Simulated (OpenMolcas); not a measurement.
# Fe⁴⁺ with 4 ligands (chloride): CASSCF levels and susceptibility

Which state of Fe⁴⁺ lies lowest among these ligands, how large is the field, and what χT follows?

Program: OpenMolcas 26.06. Level of theory: state-averaged CASSCF, spin-orbit coupling by RASSI with atomic mean-field integrals. These are calculated values, not measurements, unless marked.

1 further run of the same task is left out (set aside as unsound or not needed).

**1. Starting point**

| Item | Value |
| --- | --- |
| Species | Fe⁴⁺ (iron, Z = 26, 22 electrons) |
| Basis | ANO-RCC-VDZP [5s4p2d1f], 106 functions with the ligands |
| Scalar Hamiltonian | DKH2, point nucleus |
| Inactive shells | 1s 2s 2p 3s 3p of the metal, and all ligand shells |
| Active space | 4 electrons in 5 orbitals (3d) |
| Some configurations of this space | 3d4 |
| Orbitals | optimised for each spin and parity, averaged over all roots |

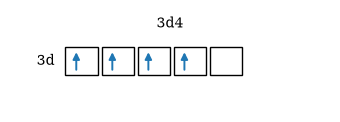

The shells outside the core, filled by Hund's rule for the drawing.

Fe⁴⁺ is taken with 4 ligands (chloride) in tetrahedron coordination (Td) at 2.29 Å. Ligand basis ANO-RCC-VDZP. The distances are assumed, not relaxed.

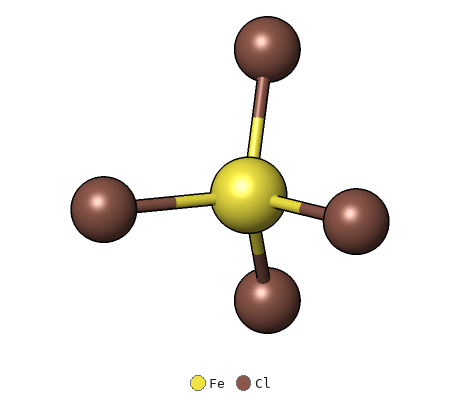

The cluster treated with basis functions (iron yellow, chlorine brown).

```xyz
5

Fe    0.0000    0.0000    0.0000
Cl    1.3221    1.3221    1.3221
Cl    1.3221   -1.3221   -1.3221
Cl   -1.3221    1.3221   -1.3221
Cl   -1.3221   -1.3221    1.3221
```

The work runs as a chain of OpenMolcas steps in one folder; each step below is one input file. Labels, J, g values, rates, χT and fits are worked out afterwards by a script from the matrices that RASSI stores.

**2. GATEWAY and SEWARD: basis and integrals**

The input, a.inp:

```
&GATEWAY
Coord
5

Fe 0.0 0.0 0.0
Cl 1.322132 1.322132 1.322132
Cl 1.322132 -1.322132 -1.322132
Cl -1.322132 1.322132 -1.322132
Cl -1.322132 -1.322132 1.322132
Basis=Fe.ANO-RCC-VDZP,Cl.ANO-RCC-VDZP
Group=NoSym
NoMove
AngMom=0.0 0.0 0.0
AMFI
RICD
&SEWARD
```

Launch:

```bash
OMP_NUM_THREADS=1 MOLCAS_MEM=2457 MOLCAS_PROJECT=a pymolcas a.inp > a.log
```

What it wrote:

```text
Basis set label: FE.ANO-RCC...5S4P2D1F.

      Electronic valence basis set:
      ------------------
      Associated Effective Charge  26.000000 au
      Associated Actual Charge     26.000000 au
      Nuclear Model: Point charge

      Shell  nPrim  nBasis  Cartesian Spherical Contaminant
         s      21       5        X
         p      15       4        X
         d      10       2                 X
         f       6       1                 X
                  Relativistic Douglas-Kroll-Hess integrals:
                    - DKH order of Hamiltonian: 2
                    - DKH order of Properties : 0
                  Atomic mean-field integrals
```

**3. Reference wave functions, quintets, 5 roots**

The input, a.inp:

```
&RASSCF
FileOrb=start.orb
Symmetry=1
Spin=5
nActEl=4 0 0
Inactive=45
Ras2=5
CIRoot=5 5 1
SDav=5
CIMx=300
Iter=150 100
PrWF=0.3
OrbListing=Nothing
MaxOrb=0
LevShft=1.0
>>> COPY $Project.JobIph JOB001
```

start.orb holds start orbitals that the driver prepared beforehand, or those of the step before.

What it wrote:

```text
Wave function specifications:
      -----------------------------

      Number of closed shell electrons          90
      Number of electrons in active shells       4
      Max number of holes in RAS1 space          0
      Max nr of electrons in RAS3 space          0
      Number of inactive orbitals               45
      Number of active orbitals                  5
      Number of secondary orbitals              56
      Spin quantum number                      2.0
      State symmetry                             1
Orbital specifications:
      -----------------------

      Symmetry species                           1
                                                 a
      Frozen orbitals                            0
      Inactive orbitals                         45
      Active orbitals                            5
      RAS1 orbitals                              0
      RAS2 orbitals                              5
      RAS3 orbitals                              0
      Secondary orbitals                        56
      Deleted orbitals                           0
      Number of basis functions                106
      Number of CSFs                             5
      Number of root(s) required                 5
      Iter CI   SX   CI       RASSCF       Energy    max ROT     max BLB   max BLB  Level Ln srch  Step   QN
          iter iter root      energy       change     param      element    value   shift minimum  type update
 Nr of preliminary CI iterations:   1
      Total energies have been shifted. Add                -3000.00 au
        1   1    9    0  -113.29128379    0.00E+00  -1.17E-01*   9  70 1 -5.92E-01*  2.08   0.00    SX    NO
        2   1    9    0  -114.19469439   -9.03E-01* -5.07E-02   50  59 1  1.42E-01*  1.68   0.00    SX    NO
        3   1    9    0  -114.55756081   -3.63E-01* -4.77E-02    8  69 1  8.35E-02*  1.40   0.00    SX    NO
        4   1    9    0  -114.74937831   -1.92E-01*  3.93E-02    9  70 1  7.85E-02*  1.17   0.00    SX    NO
        5   1   10    0  -114.83737445   -8.80E-02*  4.06E-02    9  70 1  5.98E-02*  1.01   1.87    QN   YES
        6   1   10    0  -114.88213943   -4.48E-02* -2.11E-02   47  56 1 -3.08E-02*  0.89   1.27    QN   YES
        7   1   10    0  -114.89264714   -1.05E-02*  1.37E-02    8  69 1 -1.93E-02*  0.88   1.62    QN   YES
        8   1    9    0  -114.89769082   -5.04E-03* -8.39E-03   36  52 1 -5.65E-03*  0.87   1.66    QN   YES
        9   1    9    0  -114.90011677   -2.43E-03* -7.54E-03   12  71 1 -4.66E-03*  0.87   1.68    QN   YES
       10   1    9    0  -114.90153695   -1.42E-03*  9.74E-03    8  69 1  7.23E-03*  0.86   1.76    QN   YES
        ...
       20   1    6    0  -114.90350041   -1.25E-07* -4.66E-05   39  51 1 -3.03E-05   0.85   1.52    QN   YES
       21   1    6    0  -114.90350046   -5.17E-08* -2.37E-05    7  68 1 -2.99E-05   0.85   1.46    QN   YES
       22   1    5    0  -114.90350048   -1.65E-08* -9.80E-06   39  98 1 -1.15E-05   0.85   1.36    QN   YES
       23   1    5    0  -114.90350048   -3.45E-09   2.43E-06   12  71 1 -5.49E-06   0.85   1.33    QN   YES
      Convergence after 23 iterations
       24   1    5    0  -114.90350049   -5.50E-10   2.43E-06    9  70 1  2.63E-06   0.85   1.33    QN   YES
      Natural orbitals and occupation numbers for root  1
      sym 1:   1.000000   0.000000   1.000000   1.000000   1.000000
      Natural orbitals and occupation numbers for root  2
      sym 1:   1.000000   0.000000   1.000000   1.000000   1.000000
      Natural orbitals and occupation numbers for root  3
      sym 1:  -0.000000   1.000000   1.000000   1.000000   1.000000
::    RASSCF root number  1 Total energy:  -3114.92819448
::    RASSCF root number  2 Total energy:  -3114.92819448
::    RASSCF root number  3 Total energy:  -3114.92819448
::    RASSCF root number  4 Total energy:  -3114.86645949
::    RASSCF root number  5 Total energy:  -3114.86645949
```

**4. CASSCF: triplets, 45 roots**

The input, a.inp:

```
&RASSCF
FileOrb=start.orb
Symmetry=1
Spin=3
nActEl=4 0 0
Inactive=45
Ras2=5
CIRoot=45 45 1
SDav=45
CIMx=300
Iter=150 100
PrWF=0.3
OrbListing=Nothing
MaxOrb=0
LevShft=1.0
>>> COPY $Project.JobIph JOB002
```

What it wrote:

```text
Wave function specifications:
      -----------------------------

      Number of closed shell electrons          90
      Number of electrons in active shells       4
      Max number of holes in RAS1 space          0
      Max nr of electrons in RAS3 space          0
      Number of inactive orbitals               45
      Number of active orbitals                  5
      Number of secondary orbitals              56
      Spin quantum number                      1.0
      State symmetry                             1
Orbital specifications:
      -----------------------

      Symmetry species                           1
                                                 a
      Frozen orbitals                            0
      Inactive orbitals                         45
      Active orbitals                            5
      RAS1 orbitals                              0
      RAS2 orbitals                              5
      RAS3 orbitals                              0
      Secondary orbitals                        56
      Deleted orbitals                           0
      Number of basis functions                106
      Number of CSFs                            45
      Number of root(s) required                45
      Iter CI   SX   CI       RASSCF       Energy    max ROT     max BLB   max BLB  Level Ln srch  Step   QN
          iter iter root      energy       change     param      element    value   shift minimum  type update
 Nr of preliminary CI iterations:   1
      Total energies have been shifted. Add                -3000.00 au
        1   1    9    0  -114.77701482    0.00E+00  -1.40E-02   48  57 1 -2.60E-02*  0.92   0.00    SX    NO
        2   1    9    0  -114.77960298   -2.59E-03* -9.44E-03   48  57 1 -1.26E-02*  0.91   0.00    SX    NO
        3   1    9    0  -114.78062607   -1.02E-03* -6.74E-03   39  48 1 -8.48E-03*  0.91   0.00    SX    NO
        4   1    8    0  -114.78111584   -4.90E-04* -5.43E-03   39  48 1 -6.83E-03*  0.90   0.00    SX    NO
        5   1    8    0  -114.78137507   -2.59E-04* -7.91E-03   39  48 1 -5.14E-03*  0.90   2.50    LS   YES
        6   1    8    0  -114.78161208   -2.37E-04* -7.01E-03   37  67 1 -2.93E-03*  0.90   1.91    LS   YES
        7   1    8    0  -114.78168184   -6.98E-05* -1.86E-03   28  68 1 -2.80E-03*  0.90   1.03    QN   YES
        8   1    8    0  -114.78172208   -4.02E-05*  2.43E-03   48  57 1  2.52E-03*  0.90   1.05    QN   YES
        9   1    8    0  -114.78175655   -3.45E-05*  3.38E-03   48  57 1  1.20E-03*  0.90   2.41    LS   YES
       10   1    7    0  -114.78177447   -1.79E-05* -7.37E-04   37  67 1  1.16E-03*  0.90   1.01    QN   YES
       11   1    7    0  -114.78178462   -1.01E-05* -1.10E-03   37  67 1  8.91E-04*  0.90   2.50    LS   YES
       12   1    7    0  -114.78179396   -9.35E-06* -2.16E-03   37  51 1 -5.36E-04*  0.90   1.85    QN   YES
       13   1    7    0  -114.78180075   -6.79E-06*  9.21E-04   37  51 1 -4.66E-04*  0.90   1.35    QN   YES
       14   1    7    0  -114.78180250   -1.75E-06*  3.27E-04   37  51 1 -3.29E-04*  0.90   1.54    QN   YES
       15   1    6    0  -114.78180311   -6.10E-07*  1.05E-04   37  51 1 -1.49E-04*  0.90   1.29    QN   YES
       16   1    5    0  -114.78180322   -1.05E-07* -4.64E-05   37  51 1 -5.31E-05   0.90   1.38    QN   YES
       17   1    5    0  -114.78180324   -2.42E-08*  1.20E-05   40  53 1  1.77E-05   0.90   1.33    QN   YES
       18   1    5    0  -114.78180325   -4.74E-09  -6.22E-06   48  57 1 -8.72E-06   0.90   1.35    QN   YES
      Convergence after 18 iterations
       19   1    5    0  -114.78180325   -7.73E-10  -6.22E-06   30  67 1  2.82E-06   0.90   1.35    QN   YES
      Natural orbitals and occupation numbers for root  1
      sym 1:   0.592820   1.350909   0.077452   1.047149   0.931670
      Natural orbitals and occupation numbers for root  2
      sym 1:   1.286996   0.116688   0.700731   1.107130   0.788455
      Natural orbitals and occupation numbers for root  3
      sym 1:   0.661119   0.747824   1.234766   0.036954   1.319337
::    RASSCF root number  1 Total energy:  -3114.84414322
::    RASSCF root number  2 Total energy:  -3114.84414322
::    RASSCF root number  3 Total energy:  -3114.84414322
::    RASSCF root number  4 Total energy:  -3114.84103162
::    RASSCF root number  5 Total energy:  -3114.84103161
::    RASSCF root number  6 Total energy:  -3114.84103161
::    RASSCF root number  7 Total energy:  -3114.84087841
::    RASSCF root number  8 Total energy:  -3114.84087841
::    RASSCF root number  9 Total energy:  -3114.83779671
::    RASSCF root number 10 Total energy:  -3114.83779671
::    RASSCF root number 11 Total energy:  -3114.83779671
::    RASSCF root number 12 Total energy:  -3114.82053166
::    RASSCF root number 13 Total energy:  -3114.82053166
::    RASSCF root number 14 Total energy:  -3114.82053166
::    RASSCF root number 15 Total energy:  -3114.81633329
::    RASSCF root number 16 Total energy:  -3114.81633329
::    RASSCF root number 17 Total energy:  -3114.81633329
::    RASSCF root number 18 Total energy:  -3114.80712553
::    RASSCF root number 19 Total energy:  -3114.80533363
::    RASSCF root number 20 Total energy:  -3114.80533363
::    RASSCF root number 21 Total energy:  -3114.80533363
::    RASSCF root number 22 Total energy:  -3114.80107663
::    RASSCF root number 23 Total energy:  -3114.80107663
::    RASSCF root number 24 Total energy:  -3114.80107663
::    RASSCF root number 25 Total energy:  -3114.79048364
::    RASSCF root number 26 Total energy:  -3114.79048364
::    RASSCF root number 27 Total energy:  -3114.78109178
::    RASSCF root number 28 Total energy:  -3114.78109178
::    RASSCF root number 29 Total energy:  -3114.78109178
::    RASSCF root number 30 Total energy:  -3114.77871388
```

**5. Reference wave functions, singlets, 50 roots**

The input, a.inp:

```
&RASSCF
FileOrb=start.orb
Symmetry=1
Spin=1
nActEl=4 0 0
Inactive=45
Ras2=5
CIRoot=50 50 1
SDav=50
CIMx=300
Iter=150 100
PrWF=0.3
OrbListing=Nothing
MaxOrb=0
LevShft=1.0
>>> COPY $Project.JobIph JOB003
```

What it wrote:

```text
Wave function specifications:
      -----------------------------

      Number of closed shell electrons          90
      Number of electrons in active shells       4
      Max number of holes in RAS1 space          0
      Max nr of electrons in RAS3 space          0
      Number of inactive orbitals               45
      Number of active orbitals                  5
      Number of secondary orbitals              56
      Spin quantum number                      0.0
      State symmetry                             1
Orbital specifications:
      -----------------------

      Symmetry species                           1
                                                 a
      Frozen orbitals                            0
      Inactive orbitals                         45
      Active orbitals                            5
      RAS1 orbitals                              0
      RAS2 orbitals                              5
      RAS3 orbitals                              0
      Secondary orbitals                        56
      Deleted orbitals                           0
      Number of basis functions                106
      Number of CSFs                            50
      Number of root(s) required                50
      Iter CI   SX   CI       RASSCF       Energy    max ROT     max BLB   max BLB  Level Ln srch  Step   QN
          iter iter root      energy       change     param      element    value   shift minimum  type update
 Nr of preliminary CI iterations:   1
      Total energies have been shifted. Add                -3000.00 au
        1   1    8    0  -114.72347798    0.00E+00  -5.70E-03   50  59 1 -1.04E-02*  0.90   0.00    SX    NO
        2   1    8    0  -114.72415474   -6.77E-04*  3.34E-03   50  59 1 -5.57E-03*  0.90   0.00    SX    NO
        3   1    8    0  -114.72443360   -2.79E-04*  2.64E-03   38  50 1  3.35E-03*  0.89   0.00    SX    NO
        4   1    8    0  -114.72457295   -1.39E-04*  2.04E-03   38  50 1  2.59E-03*  0.89   0.00    SX    NO
        5   1    8    0  -114.72465102   -7.81E-05*  3.02E-03   38  50 1  2.17E-03*  0.89   2.50    LS   YES
        6   1    7    0  -114.72472831   -7.73E-05*  3.58E-03   38  50 1  1.54E-03*  0.89   2.21    LS   YES
        7   1    8    0  -114.72476134   -3.30E-05* -1.18E-03   50  59 1  1.69E-03*  0.89   1.02    QN   YES
        8   1    7    0  -114.72477866   -1.73E-05* -3.08E-03   35  48 1 -1.05E-03*  0.89   2.23    QN   YES
        9   1    7    0  -114.72480924   -3.06E-05* -1.14E-03   35  48 1 -6.84E-04*  0.89   1.26    QN   YES
       10   1    7    0  -114.72481645   -7.20E-06* -1.24E-03   37  67 1  7.42E-04*  0.89   2.09    LS   YES
       11   1    7    0  -114.72481914   -2.69E-06*  3.33E-04   37  51 1 -8.64E-04*  0.89   1.01    QN   YES
       12   1    7    0  -114.72482269   -3.56E-06*  3.51E-04   37  51 1 -5.61E-04*  0.89   2.06    LS   YES
       13   1    7    0  -114.72482397   -1.28E-06*  8.91E-05   37  51 1 -2.41E-04*  0.89   1.00    QN   YES
       14   1    6    0  -114.72482428   -3.02E-07*  1.07E-04   37  51 1 -1.60E-04*  0.89   2.20    LS   YES
       15   1    6    0  -114.72482441   -1.28E-07* -2.61E-05   37  51 1 -6.33E-05   0.89   1.00    QN   YES
       16   1    5    0  -114.72482443   -2.73E-08* -3.75E-05   37  51 1 -3.95E-05   0.89   1.95    QN   YES
       17   1    5    0  -114.72482445   -1.23E-08* -5.19E-06   42  53 1  9.14E-06   0.89   1.09    QN   YES
       18   1    4    0  -114.72482445   -6.76E-10  -3.30E-06   42  53 1  4.40E-06   0.89   2.50    QN   YES
      Convergence after 18 iterations
       19   1    4    0  -114.72482445   -2.46E-10  -3.30E-06   29  68 1 -1.19E-06   0.89   2.50    QN   YES
      Natural orbitals and occupation numbers for root  1
      sym 1:   1.910577   1.004260   0.990048   0.044057   0.051057
      Natural orbitals and occupation numbers for root  2
      sym 1:   1.685559   0.043434   0.290831   0.750059   1.230117
      Natural orbitals and occupation numbers for root  3
      sym 1:   1.682615   0.043789   0.747005   0.293514   1.233077
::    RASSCF root number  1 Total energy:  -3114.80683802
::    RASSCF root number  2 Total energy:  -3114.80683802
::    RASSCF root number  3 Total energy:  -3114.80683802
::    RASSCF root number  4 Total energy:  -3114.80339315
::    RASSCF root number  5 Total energy:  -3114.80339315
::    RASSCF root number  6 Total energy:  -3114.80339315
::    RASSCF root number  7 Total energy:  -3114.79719793
::    RASSCF root number  8 Total energy:  -3114.79325767
::    RASSCF root number  9 Total energy:  -3114.79325767
::    RASSCF root number 10 Total energy:  -3114.79093939
::    RASSCF root number 11 Total energy:  -3114.77876364
::    RASSCF root number 12 Total energy:  -3114.77791664
::    RASSCF root number 13 Total energy:  -3114.77791664
::    RASSCF root number 14 Total energy:  -3114.77791664
::    RASSCF root number 15 Total energy:  -3114.77665317
::    RASSCF root number 16 Total energy:  -3114.77665317
::    RASSCF root number 17 Total energy:  -3114.77665317
::    RASSCF root number 18 Total energy:  -3114.75871443
::    RASSCF root number 19 Total energy:  -3114.75871443
::    RASSCF root number 20 Total energy:  -3114.75871443
::    RASSCF root number 21 Total energy:  -3114.75870754
::    RASSCF root number 22 Total energy:  -3114.75870754
::    RASSCF root number 23 Total energy:  -3114.75739232
::    RASSCF root number 24 Total energy:  -3114.75739232
::    RASSCF root number 25 Total energy:  -3114.75739232
::    RASSCF root number 26 Total energy:  -3114.73711409
::    RASSCF root number 27 Total energy:  -3114.73437478
::    RASSCF root number 28 Total energy:  -3114.73437478
::    RASSCF root number 29 Total energy:  -3114.73344319
::    RASSCF root number 30 Total energy:  -3114.72600322
```

[end of part 1 of 2]

The OpenMolcas run behind this (5 atoms in its input) needed 56 s of wall time on one thread of Arm Neoverse V2. The host was shared with other jobs.
